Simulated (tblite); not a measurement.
# Molecular dynamics, with input and output: C$_{4}$F$_{3}$N

- system: C$_{4}$F$_{3}$N, SMILES N#CC#CC(F)(F)F
- method: GFN2-xTB Langevin dynamics, gas phase (tblite 0.8.0)

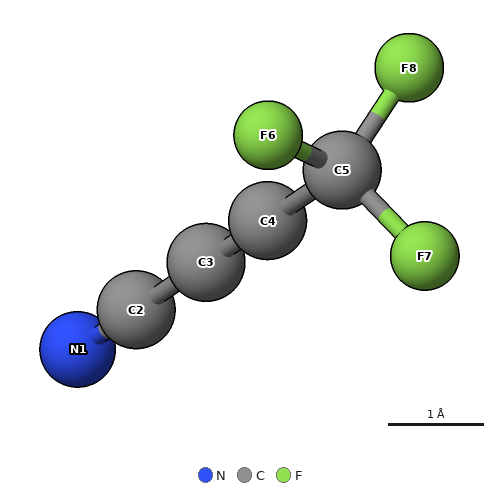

*The starting structure (ball-and-stick view, seen at a tilt; atoms are numbered from 1 in the order of the input).*

## Summary

- outcome: finished
- mean temperature over the second half: 544 K
- trajectory: 25 frames kept, 12600 fs
- hardware: 1 CPU thread, shared host
- wall time: 40 s
- peak memory: 0.47 GiB

## Input file
```
{"job": {"dt": 1.5, "steps": 8000, "equilibration": 400, "friction": 0.005, "h_mass": 4.0, "temperature": 500, "xc": "GFN2-xTB", "basis": "xTB", "kind": "md"}, "charge": 0, "multiplicity": 1}
N      1.279692     0.235960    -3.474143
C      0.884213     0.164329    -2.400628
C      0.412744     0.078760    -1.120292
C     -0.003106     0.003393     0.008749
C     -0.506564    -0.087988     1.375383
F     -1.841904     0.000932     1.416405
F     -0.168784    -1.249700     1.949036
F     -0.020061     0.891964     2.147229
```

The first line tells a small driver script what to run in tblite; the rest is the geometry in Å.

Run as:
```bash
OMP_NUM_THREADS=1 python <driver script> task.json out
```

## The program's output
```
t/fs     T/K   E - E0/eV
     0.0    329.5    -0.0000
   525.0    646.7     0.4440
  1050.0    442.2     0.4552
  1575.0    713.2     0.3191
  2100.0    738.4     0.3157
  2625.0    327.5     0.5368
  3150.0    359.0     0.2617
  3675.0    418.1     0.4814
  4200.0    400.7     0.4928
  4725.0    425.7     0.2865
  5250.0    630.0     0.3085
  5775.0    436.4     0.4685
  6300.0    635.1     0.3631
  6825.0    795.4     0.3700
  7350.0    319.5     0.2268
  7875.0    467.7     0.4275
  8400.0    778.4     0.4976
  8925.0    430.6     0.4735
  9450.0    386.6     0.3404
  9975.0    500.7     0.4724
 10500.0    629.3     0.3892
 11025.0    709.8     0.9344
 11550.0    393.4     0.4662
 12075.0    543.2     0.3330
 12600.0    477.3     0.2293
```

## Trajectory as extended XYZ (Å, eV, eV/Å), 13 of the 25 frames kept, from step=0 to step=8400
```
8
Properties=species:S:1:pos:R:3:forces:R:3 step=0 time_fs=0.0 energy=-695.63116 temperature=329.5
N     1.2797    0.2360   -3.4741   -0.0010   0.0000   0.0010
C     0.8842    0.1643   -2.4006    0.0000   0.0000   0.0010
C     0.4127    0.0788   -1.1203   -0.0010   0.0000   0.0010
C    -0.0031    0.0034    0.0087    0.0000   0.0000   0.0000
C    -0.5066   -0.0880    1.3754   -0.0010   0.0000  -0.0010
F    -1.8419    0.0009    1.4164   -0.0010   0.0000  -0.0010
F    -0.1688   -1.2497    1.9490    0.0010   0.0010   0.0000
F    -0.0201    0.8920    2.1472    0.0010  -0.0010  -0.0010
8
Properties=species:S:1:pos:R:3:forces:R:3 step=700 time_fs=1050.0 energy=-695.17592 temperature=442.2
N     2.6417   -2.6937    1.5685    1.6990  -0.2740   0.0300
C     1.7205   -2.1727    1.1579   -3.4690   0.0020   0.4860
C     0.3386   -1.8653    1.0447    3.8320  -0.4350  -0.1580
C    -0.7017   -1.3718    0.7584   -2.6010   0.2000  -0.3020
C    -2.0730   -0.8955    0.5614   -0.4050   0.5820  -0.8330
F    -3.0849   -1.7663    0.3049    1.0230   0.1330   0.7720
F    -2.4340   -0.1197    1.6110   -0.0490  -0.3770  -0.7770
F    -2.0559   -0.1507   -0.5901   -0.0310   0.1690   0.7820
8
Properties=species:S:1:pos:R:3:forces:R:3 step=1400 time_fs=2100.0 energy=-695.31543 temperature=738.4
N     2.6129   -3.2584    1.1597   -4.2990   1.6780   0.6150
C     1.4877   -2.8875    1.2772    4.3930  -1.8910  -0.9300
C     0.1439   -2.6892    1.3052    1.0880   0.0980   0.2120
C    -1.0195   -2.4249    1.4018   -2.0170  -0.4160   0.8280
C    -2.4983   -2.3557    1.6556    2.0780   2.2540  -0.1930
F    -3.1415   -3.4332    1.4224   -0.8250  -1.6450  -0.2350
F    -2.7651   -1.9482    2.9212    0.1190  -0.1430  -0.5880
F    -2.9387   -1.4034    0.7991   -0.5370   0.0660   0.2900
8
Properties=species:S:1:pos:R:3:forces:R:3 step=2100 time_fs=3150.0 energy=-695.36945 temperature=359.0
N     0.9053   -4.5146    5.1355    1.2610  -0.8810   1.2670
C     0.1476   -4.0437    4.4390   -0.7660   0.9080  -0.9380
C    -0.7274   -3.4725    3.5707   -0.2290  -0.1490  -0.0910
C    -1.5313   -3.0735    2.7690   -0.1430   0.0740  -0.0050
C    -2.6253   -2.8513    1.8233   -0.1750  -1.9920   2.0890
F    -2.8291   -4.1023    1.2456   -0.5390   1.2250   0.2790
F    -3.7259   -2.4187    2.5006    0.1660  -0.7080  -0.4950
F    -2.3869   -1.9980    0.9245    0.4260   1.5240  -2.1060
8
Properties=species:S:1:pos:R:3:forces:R:3 step=2800 time_fs=4200.0 energy=-695.13834 temperature=400.7
N     0.2375   -5.8070    7.3794   -0.1750  -0.3410   0.1310
C    -0.3641   -5.3519    6.5148    0.7890   0.3090   0.4600
C    -0.9022   -4.6373    5.5030   -1.0550   0.6130  -1.8180
C    -1.3603   -4.0913    4.5104    0.1750  -1.4390   2.2720
C    -2.0362   -3.4430    3.4244    2.4630  -0.3710  -1.1780
F    -2.0166   -4.3951    2.3386   -0.4670   2.1370   1.3630
F    -3.2238   -2.9865    3.6879   -0.2060  -0.0330  -0.5540
F    -1.1593   -2.3752    3.1377   -1.5240  -0.8750  -0.6750
8
Properties=species:S:1:pos:R:3:forces:R:3 step=3500 time_fs=5250.0 energy=-695.32261 temperature=630.0
N    -2.2547   -4.9995    7.2784    0.8290   0.0820  -0.3410
C    -1.7519   -4.3425    6.4732   -1.5700  -0.0960   0.8680
C    -1.5679   -3.4367    5.4785    0.5490  -0.6050   0.3230
C    -1.3518   -2.7427    4.5257   -0.1260  -0.0600  -0.0140
C    -0.9715   -2.0940    3.3127    0.5610   2.4320   0.5450
F    -1.8772   -2.1059    2.3752   -0.6630  -0.0660  -0.6590
F    -0.6313   -0.7523    3.5318   -0.7090  -0.5970   0.0570
F     0.1508   -2.5686    2.8573    1.1280  -1.0900  -0.7780
8
Properties=species:S:1:pos:R:3:forces:R:3 step=4200 time_fs=6300.0 energy=-695.26809 temperature=635.1
N    -3.7479   -6.1917    4.7949    1.9700   3.8890  -1.1420
C    -3.2215   -5.1539    4.5416   -2.4220  -4.7700   1.4440
C    -2.5998   -3.9803    4.3869    0.7150   2.2590  -0.0440
C    -2.1923   -2.8249    4.4243    0.5690  -0.5570  -0.8820
C    -1.3539   -1.6490    4.0520   -0.1530   0.6440   0.7340
F    -0.2146   -2.0174    3.4094   -1.2240   0.3040   0.0330
F    -2.0826   -0.7274    3.3073    1.2120  -1.3010   0.7840
F    -0.8951   -0.9805    5.1629   -0.6660  -0.4680  -0.9270
8
Properties=species:S:1:pos:R:3:forces:R:3 step=4900 time_fs=7350.0 energy=-695.40431 temperature=319.5
N    -3.5152   -4.3015    7.6648   -0.5700  -1.3650   1.5840
C    -3.2009   -3.5356    6.8938    0.4820   0.7580  -0.7810
C    -2.8738   -2.7018    5.8860    0.0900   0.7840  -1.5100
C    -2.7495   -2.1299    4.8209    0.0410  -1.3380   1.3680
C    -2.6829   -1.2797    3.6884    1.7480   1.4520  -1.1870
F    -1.5021   -0.5545    3.6240   -0.2490  -0.4660   0.4390
F    -2.7305   -1.8233    2.4675   -0.5180  -0.4010   0.3810
F    -3.6053   -0.3511    3.8027   -1.0240   0.5750  -0.2950
8
Properties=species:S:1:pos:R:3:forces:R:3 step=5600 time_fs=8400.0 energy=-695.13355 temperature=778.4
N    -4.6440   -6.2965    4.1595    1.2570   4.3290   0.9350
C    -4.3645   -5.1457    4.2705   -1.4130  -3.2810  -1.6750
C    -4.2217   -3.7898    3.9916    0.3340  -1.3450   0.6050
C    -3.8692   -2.6991    3.6132   -1.0950   0.4000   1.0010
C    -3.7077   -1.2466    3.4887    0.2870  -0.5850  -0.7620
F    -2.8862   -0.8081    4.4583   -0.4790   0.2700  -0.4590
F    -3.0572   -1.1477    2.2901   -0.4110   1.1630   0.4660
F    -4.8577   -0.4919    3.4935    1.5200  -0.9500  -0.1110
8
Properties=species:S:1:pos:R:3:forces:R:3 step=6300 time_fs=9450.0 energy=-695.29078 temperature=386.6
N    -7.2258   -4.4145    5.8870    2.4610   1.7040  -3.2170
C    -6.5191   -3.9013    5.0805   -2.8110  -2.1110   3.6340
C    -5.6252   -3.1370    4.4223   -0.7300  -0.6410   0.2500
C    -4.7916   -2.4567    3.9038    1.3110   2.2820  -0.4560
C    -3.8905   -1.3040    3.5514   -0.0370  -2.7860  -1.5170
F    -2.6652   -1.8420    3.2819   -0.0950   0.4040   0.1390
F    -4.2860   -0.7266    2.4083   -0.0750   0.2100   0.2170
F    -3.7576   -0.4266    4.4801   -0.0250   0.9380   0.9500
8
Properties=species:S:1:pos:R:3:forces:R:3 step=7000 time_fs=10500.0 energy=-695.24194 temperature=629.3
N    -4.9267   -4.1863    4.8707    0.3950   3.1620  -1.6740
C    -4.8306   -3.1494    4.3209   -0.2460  -2.2580   1.1090
C    -4.8480   -1.9253    3.6780   -0.6430   1.8130  -0.5610
C    -5.0406   -0.8039    3.1946   -0.7100  -1.6600   1.1350
C    -5.4133    0.4921    2.5609    1.2460   0.3450   0.3060
F    -4.6009    0.5711    1.4791    0.0800   0.6510   0.2780
F    -6.6241    0.6946    2.0897   -0.6460  -0.8400   0.0700
F    -5.2437    1.5876    3.3936    0.5230  -1.2130  -0.6650
8
Properties=species:S:1:pos:R:3:forces:R:3 step=7700 time_fs=11550.0 energy=-695.16499 temperature=393.4
N    -5.4119   -3.8998    7.0563   -0.5720   0.7170  -0.3660
C    -5.7125   -2.9346    6.5028    1.0000   0.0910   0.0470
C    -5.8285   -1.7735    5.7411    0.9360  -5.8550   3.7730
C    -6.1247   -0.8165    5.1578   -1.0570   2.9640  -2.4480
C    -6.3356    0.0392    4.0615   -1.9110   2.3340  -0.3670
F    -5.9009   -0.3591    2.9012    1.0720  -0.3910  -0.6580
F    -7.6843    0.2260    3.8107    0.4040  -0.0130   0.5350
F    -5.8556    1.2611    4.3606    0.1300   0.1520  -0.5160
8
Properties=species:S:1:pos:R:3:forces:R:3 step=8400 time_fs=12600.0 energy=-695.40187 temperature=477.3
N    -2.6304   -3.0406    5.7490    0.8290  -1.1860   0.1130
C    -3.3278   -2.1999    5.4403   -1.2240   1.8640  -0.0970
C    -4.1254   -1.0765    5.2895   -0.9100   0.7600   0.0460
C    -4.9027   -0.1303    5.3010    1.6100  -1.2600   0.0230
C    -5.6375    1.1214    5.3773   -0.3290   0.3020  -0.8550
F    -4.8644    2.1915    5.6640    0.0420  -0.3690  -0.8030
F    -6.3913    1.3160    4.2526    0.9930   0.3040  -0.0630
F    -6.5448    1.1329    6.3067   -1.0110  -0.4170   1.6360
```

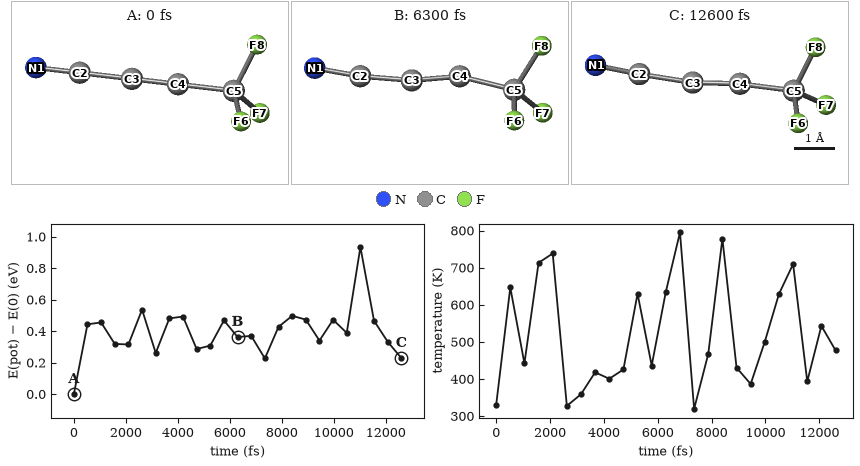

*Frames of the molecular dynamics (ball-and-stick, seen at a tilt) above the curves, on which the letters mark them.*

The trajectory kept here has 25 frames over 12600 fs. The temperature starts at 330 K, ranges from 320 to 795 K and averages 544 K over the second half. The potential energy ends 0.229 eV above its first value. After an unweighted best fit of the last frame on the first, the root-mean-square displacement is 0.14 Å, and N1 has moved furthest (0.23 Å).

Hardware used: one thread of AMD EPYC 7B13. The machine was shared with other jobs.
